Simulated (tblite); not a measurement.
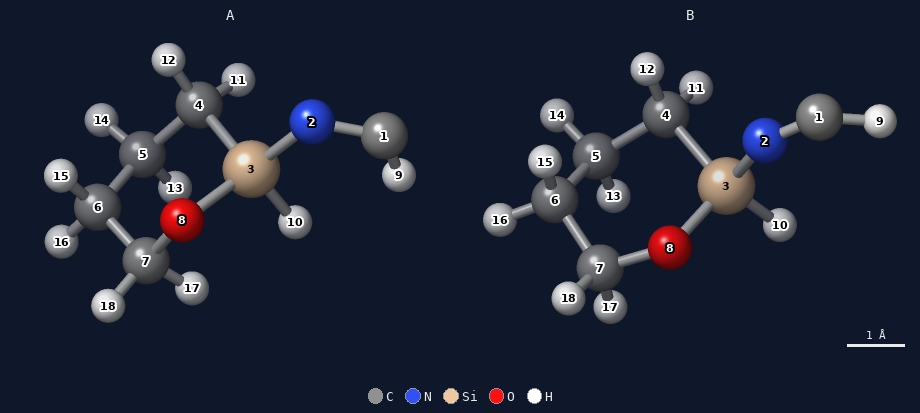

Two geometries of C5H10NOSi (multiplicity 2), drawn at one scale. One is the start of a relaxation, the other its converged end. The picture is a ball-and-stick view, seen at a tilt.

Theory: GFN2-xTB geometry optimisation, gas phase in tblite 0.8.0. 

### Which of the two is the end point?

Structure B is the relaxed one. The energy falls by 1.310 eV in 87 geometry steps. The atom that moves furthest after the best rigid fit is H9 (1.57 Å). Largest moves by element: H 1.57 Å, O 0.91 Å, C 0.80 Å, Si 0.62 Å, N 0.40 Å. Among the contacts that change: Si3–O8 1.718 → 1.621 Å, C1–N2 1.299 → 1.210 Å, C5–C6 1.494 → 1.527 Å, C7–H18 1.127 → 1.095 Å. Among the angles between lasting bonds that change: C1–N2–Si3 116.5° → 151.0°, Si3–O8–C7 103.7° → 122.5°, N2–C1–H9 115.5° → 131.6°. The run took 0.58 s on 1 thread of Arm Neoverse V2 (shared host).
